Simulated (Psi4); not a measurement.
**CH4N2S (thiourea): B2PLYP/def2-SVPD (density fitting for correlation)**

What is the vertical ionisation energy of CH4N2S (thiourea) at B2PLYP/def2-SVPD (density fitting for correlation)? 

Program for the calculation: Psi4 1.11.

1 further run of the same task is left out (set aside as unsound or not needed).

### 1 The molecule

CH4N2S: 8 atoms, total charge 0, spin state singlet. As SMILES, `NC(N)=S`. Geometry: relaxed at PBE0-D4/def2-TZVP. This is one conformer, not always the lowest.

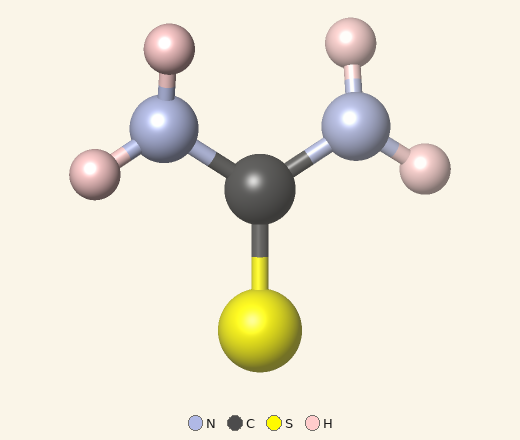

The structure, seen from a chosen angle (nitrogen light blue, carbon dark grey, sulfur yellow, hydrogen pink).

### 2 A single-point energy at B2PLYP/def2-SVPD (density fitting for correlation)

Contents of ch4n2s.inp:

```
memory 1600 mb

molecule {
  N      0.139170     1.124690    -0.314810
  C     -0.211140    -0.183550    -0.349750
  N      0.125480    -0.894630     0.753200
  S     -0.991870    -0.862260    -1.643000
  H     -0.222080     1.691000    -1.061710
  H      0.309600     1.581210     0.566090
  H     -0.004930    -1.888350     0.685650
  H      0.855790    -0.568120     1.364330
  units angstrom
  symmetry c1
}

set {
  puream               true
  e_convergence        1e-09
  d_convergence        1e-08
  scf_type             pk
  dft_radial_points    99
  dft_spherical_points 590
  num_frozen_docc      8
}

energy('b2plyp/def2-SVPD')
print_variables()
```

Run with:

```sh
$ psi4 ch4n2s.inp ch4n2s.out -n 1
```

ch4n2s.out:

```text
[...]
  Running in c1 symmetry.
[...]
  Nuclear repulsion =  158.226581151710548
[...]
  Multiplicity = 1
[...]
  Nalpha       = 20
  Nbeta        = 20
[...]
    Number of basis functions: 119
[...]
   @RKS iter   1:  -547.34915762646767   -1.40352e-01   4.97995e-03 DIIS/ADIIS
[...]
   @RKS iter  11:  -547.51584048334473   -3.12639e-11   7.71251e-09 DIIS
[...]
    Orbital Energies [Eh]
    ---------------------
    Doubly Occupied:
       1A    -90.078421     2A    -14.889742     3A    -14.889700
       4A    -10.758438     5A     -8.306400     6A     -6.159102
       7A     -6.154452     8A     -6.152057     9A     -1.119346
      10A     -1.017407    11A     -0.838879    12A     -0.711047
      13A     -0.647705    14A     -0.627355    15A     -0.564321
      16A     -0.493156    17A     -0.434685    18A     -0.360727
      19A     -0.271199    20A     -0.261466
[...]
  @RKS Final Energy:  -547.51584048334473
   => Energetics <=
    Nuclear Repulsion Energy =            158.2265811517105476
    One-Electron Energy =               -1066.1381122516534106
    Two-Electron Energy =                 382.5678848800787364
    DFT Exchange-Correlation Energy =     -22.1721942634805771
    Empirical Dispersion Energy =           0.0000000000000000
    VV10 Nonlocal Energy =                  0.0000000000000000
    Total Energy =                       -547.5158404833447321
[...]
 Multipole Moments:
 ------------------------------------------------------------------------------------
     Multipole            Electronic (a.u.)      Nuclear  (a.u.)        Total (a.u.)
 ------------------------------------------------------------------------------------
 L = 1.  Multiply by 2.5417464519 to convert [e a0] to [Debye]
 Dipole X            :         -1.3566766            2.3207811            0.9641046
 Dipole Y            :         -1.1793785            2.0175071            0.8381286
 Dipole Z            :         -2.2472869            3.8442639            1.5969770
 Magnitude           :                                                    2.0450655
[...]
```

Wall time 39 s (1 thread of Intel Xeon Platinum 8259CL at 2.50GHz (Skylake/Cascade Lake), shared host); peak memory 0.73 GiB.

### 3 The doublet cation, same level

Contents of job.py:

```python
import psi4

psi4.set_memory(1600000000)
psi4.set_num_threads(1)
psi4.set_output_file('psi4.out', False)

molecule = psi4.geometry("""
1 2
N      0.139170     1.124690    -0.314810
C     -0.211140    -0.183550    -0.349750
N      0.125480    -0.894630     0.753200
S     -0.991870    -0.862260    -1.643000
H     -0.222080     1.691000    -1.061710
H      0.309600     1.581210     0.566090
H     -0.004930    -1.888350     0.685650
H      0.855790    -0.568120     1.364330
symmetry c1
""")

psi4.set_options({
    'reference': 'uks',
    'puream': True,
    'e_convergence': 1e-09,
    'd_convergence': 1e-08,
    'scf_type': 'pk',
    'dft_radial_points': 99,
    'dft_spherical_points': 590,
    'num_frozen_docc': 8,
    'maxiter': 100,
})

E, wfn = psi4.energy('b2plyp/def2-SVPD', return_wfn=True)
print(f'total energy {E:.8f} hartree = {E * 27.211386:.5f} eV')
for k, v in sorted(psi4.core.scalar_variables().items()):
    print(f'{k:45s} {v:18.10f}')
```

Run with:

```sh
$ python job.py
```

psi4.out:

```text
[...]
  Running in c1 symmetry.
[...]
  Nuclear repulsion =  158.226581151710548
[...]
  Multiplicity = 2
[...]
  Nalpha       = 20
  Nbeta        = 19
[...]
    Number of basis functions: 119
[...]
   @UKS iter   1:  -547.09144987694469    1.17356e-01   4.55730e-03 ADIIS/DIIS
[...]
   @UKS iter  17:  -547.22155205577587   -2.29647e-11   9.67160e-09 DIIS
[...]
   @S^2 Observed:                7.567116085E-01
[...]
    Orbital Energies [Eh]
    ---------------------
    Alpha Occupied:
       1A    -90.412317     2A    -15.108511     3A    -15.108466
       4A    -10.998902     5A     -8.638463     6A     -6.499138
       7A     -6.486781     8A     -6.480610     9A     -1.344829
      10A     -1.234105    11A     -1.132479    12A     -0.935448
      13A     -0.866664    14A     -0.856724    15A     -0.776382
      16A     -0.720265    17A     -0.713686    18A     -0.604426
      19A     -0.567593    20A     -0.551180
    Alpha Virtual:
      21A     -0.188422    22A     -0.130437    23A     -0.106900
      24A     -0.085792    25A     -0.075788    26A     -0.057110
[...]
  @UKS Final Energy:  -547.22155205577587
   => Energetics <=
    Nuclear Repulsion Energy =            158.2265811517105476
    One-Electron Energy =               -1055.8165091577184285
    Two-Electron Energy =                 372.3991390652638529
    DFT Exchange-Correlation Energy =     -22.0307631150317924
    Empirical Dispersion Energy =           0.0000000000000000
    VV10 Nonlocal Energy =                  0.0000000000000000
    Total Energy =                       -547.2215520557758737
[...]
 Multipole Moments:
 ------------------------------------------------------------------------------------
     Multipole            Electronic (a.u.)      Nuclear  (a.u.)        Total (a.u.)
 ------------------------------------------------------------------------------------
 L = 1.  Multiply by 2.5417464519 to convert [e a0] to [Debye]
 Dipole X            :         -1.8125476            2.3207811            0.5082335
 Dipole Y            :         -1.5756757            2.0175071            0.4418314
 Dipole Z            :         -3.0024251            3.8442639            0.8418388
 Magnitude           :                                                    1.0780579
[...]
```

The script printed:

```text
total energy -547.41839176 hartree = -14896.01316 eV
B2PLYP DOUBLE-HYBRID CORRECTION ENERGY             -0.1968397072
B2PLYP TOTAL ENERGY                              -547.4183917629
CURRENT ENERGY                                   -547.4183917629
CURRENT REFERENCE ENERGY                         -547.2215520558
DD SOLVATION ENERGY                                 0.0000000000
DFT FUNCTIONAL TOTAL ENERGY                      -547.2215520558
DFT TOTAL ENERGY                                 -547.4183917629
DFT VV10 ENERGY                                     0.0000000000
DFT XC ENERGY                                     -22.0307631150
DOUBLE-HYBRID CORRECTION ENERGY                    -0.1968397072
GRID ELECTRONS ALPHA                               20.0000002578
GRID ELECTRONS BETA                                19.0000002414
GRID ELECTRONS TOTAL                               39.0000004993
NUCLEAR REPULSION ENERGY                          158.2265811517
ONE-ELECTRON ENERGY                             -1055.8165091577
PCM POLARIZATION ENERGY                             0.0000000000
PE ENERGY                                           0.0000000000
SCF ITERATION ENERGY                             -547.2215520558
SCF ITERATIONS                                     17.0000000000
SCF TOTAL ENERGY                                 -547.2215520558
TWO-ELECTRON ENERGY                               372.3991390653
XC GRID RADIAL POINTS                              99.0000000000
XC GRID SPHERICAL POINTS                          590.0000000000
XC GRID TOTAL POINTS                           446020.0000000000
```

It took 1.8 min on 1 thread of Intel Xeon Platinum 8259CL at 2.50GHz (Skylake/Cascade Lake), shared host; peak memory 0.73 GiB.

### 4 Results

Level: B2PLYP/def2-SVPD (density fitting for correlation), 8 core orbitals frozen.

| quantity | value |
| --- | --- |
| singlet CH4N2S: total energy | -547.72546 Eh |
| singlet CH4N2S: HOMO energy (SCF part's orbitals) | -7.11 eV |
| singlet CH4N2S: LUMO energy (SCF part's orbitals) | 0.90 eV |
| singlet CH4N2S: HOMO–LUMO gap (SCF part's orbitals) | 8.02 eV |
| doublet cation: total energy | -547.41839 Eh |
| doublet cation: HOMO energy (SCF part's orbitals) (highest over α and β) | -14.55 eV |
| doublet cation: LUMO energy (SCF part's orbitals) (lowest over α and β) | -8.97 eV |
| doublet cation: ⟨S²⟩ | 0.757 |
| vertical ionisation energy (to the doublet cation) | 8.356 eV |

In words: Removing an electron at fixed nuclei costs 8.36 eV (806 kJ/mol). The negative HOMO energy of the first species, 7.11 eV, lies 1.24 eV below that difference.
